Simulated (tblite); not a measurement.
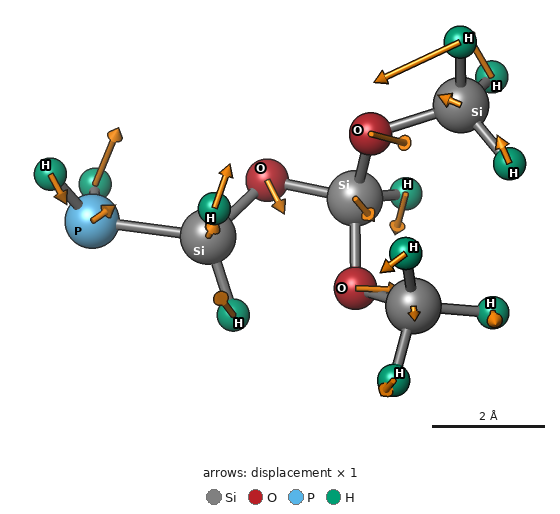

A relaxation of Si₄PH₁₁O₃. The starting structure is drawn; orange arrows show the displacements, at their true length. The two geometries are superimposed by the best rigid fit.

The picture is a ball-and-stick view, seen at a tilt.

The calculation used GFN2-xTB geometry optimisation, gas phase in tblite. 

Q: What did the optimiser do to the structure, and how much energy did it gain?

A: After 243 geometry steps the energy has fallen by 2.142 eV. The atom that moves furthest after the best rigid fit is an H atom (1.74 Å). By element the largest moves are H 1.74 Å, O 1.46 Å, Si 0.76 Å, P 0.59 Å. Among the contacts that change: Si–Si 2.735 → 3.046 Å, O–Si 1.728 → 1.619 Å, O–Si 1.711 → 1.610 Å, O–Si 1.702 → 1.622 Å. Bond angles that change, for instance: Si–O–Si 105.3° → 140.7°, Si–O–Si 114.2° → 146.3°, Si–O–Si 115.4° → 147.0°. Among other motions, groups turn about O–Si by about 135°, O–Si by about 135°, O–Si by about 80°. The run took 5.2 s on 1 thread of Arm Neoverse N1, on a shared host.
